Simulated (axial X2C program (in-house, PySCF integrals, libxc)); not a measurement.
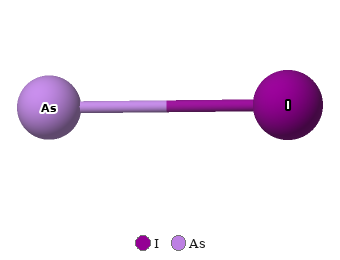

Fig. 1: The molecule at the reference distance of 2.623 Å.

IAs⁻: relativistic diatomic calculation

IAs⁻, single determinant with M_S = 3/2 and |Λ| = 0 (not the lowest found). Computed at this level: PBE0, spin-free X2C-1e, I dyall-acv3z, As dyall-acv3z (cores contracted) (axial X2C program (in-house, PySCF integrals, libxc)).

Input file:
```
{"zs": [53, 33], "q": -1, "bas": ["dyall-acv3z", "dyall-acv3z"], "levels": ["PBE0", "HF", "BHandHLYP"], "cc": true, "r0": 2.54, "thr": -2.0, "nmax": 90, "npts": 10, "nst": 2, "ntry": 6}
```

The line is the task of a batch: nuclear charges, charge, bases, the levels to run, a first guess of the distance and further settings. This report covers PBE0 without spin-orbit coupling. The log is that of the reference distance 2.623 Å, started from orbitals converged before.

Hardware: 1 thread of Arm Neoverse V1, 24 GiB of memory available, shared host.

The run was one of a batch that the task file lists, launched with:
```bash
python <driver script> task.json out
```

The program's output:
```
spin-free X2C-1e  PBE0
basis functions 259  fitting functions 1353  grid points 5803
iter        total energy     max residual
   1      -9375.952312605     6.67e-05
   2      -9375.952312612     8.65e-05
   3      -9375.952312655     4.32e-06
   4      -9375.952312656     2.58e-06
converged
one-electron -13623.18248485  Coulomb 4161.63169951  exact exchange -65.78761492  xc functional -201.46596802  nuclear repulsion 352.85205562
```

The points of the curve:

| R (Å) | E (hartree) | dipole (D; origin at the first atom, positive when the second is positive) | highest filled (eV) | lowest empty (eV) |
| --- | --- | --- | --- | --- |
| 2.466 | −9375.936310 | −7.13 | 1.15 | 1.77 |
| 2.544 | −9375.945161 | −6.93 | 1.02 | 1.92 |
| 2.623 | −9375.952313 | −6.63 | 0.85 | 2.00 |
| 2.715 | −9375.958797 | −6.27 | 0.61 | 2.03 |
| 2.807 | −9375.963578 | −5.94 | 0.36 | 2.02 |

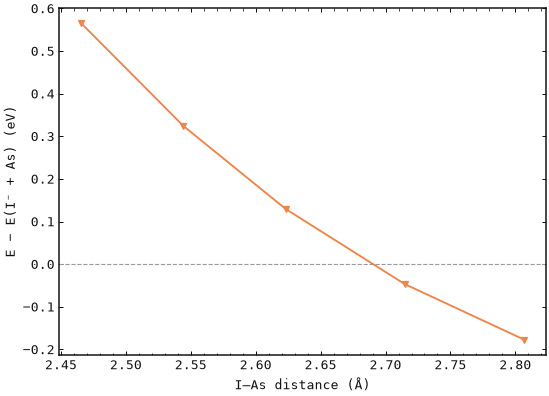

Fig. 2: Energy at 5 bond lengths, for one set of occupations held fixed; the line joins the points. The lowest point is at 2.81 Å, the end of the range, so no minimum is bracketed. The lowest point lies 0.18 eV below I⁻ + As.

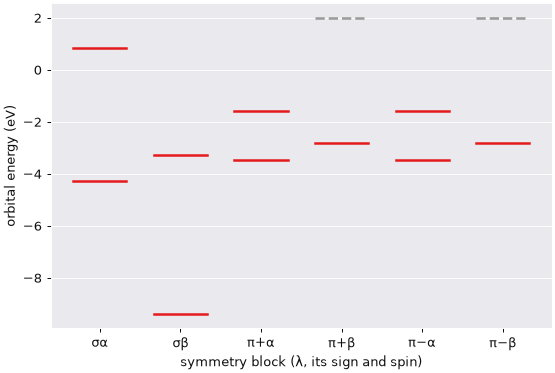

Fig. 3: Orbital energies near the frontier at 2.62 Å, filled (solid) and empty (dashed); a label such as π−α means λ = −1 and α spin. The highest filled orbital (σα; 44 % As p, 28 % I p) lies at 0.85 eV, the lowest empty one (π−β; 80 % As p, 10 % I d) at 2.00 eV. A filled level above zero is held only by the finite basis .

Key numbers:

- outcome: converged; a filled level lies above zero
- largest ⟨S²⟩ along the curve: 3.76
- wall time: 11 s
- peak memory: 0.94 GiB

Notes:

The highest filled level (PBE0, up to 1.15 eV) lies above zero. That is common for anions, where the functional's self-interaction leaves the outer electrons unbound; only the finite basis holds them, so such levels depend on it. To bear in mind: 5 of the 10 points asked for were kept.
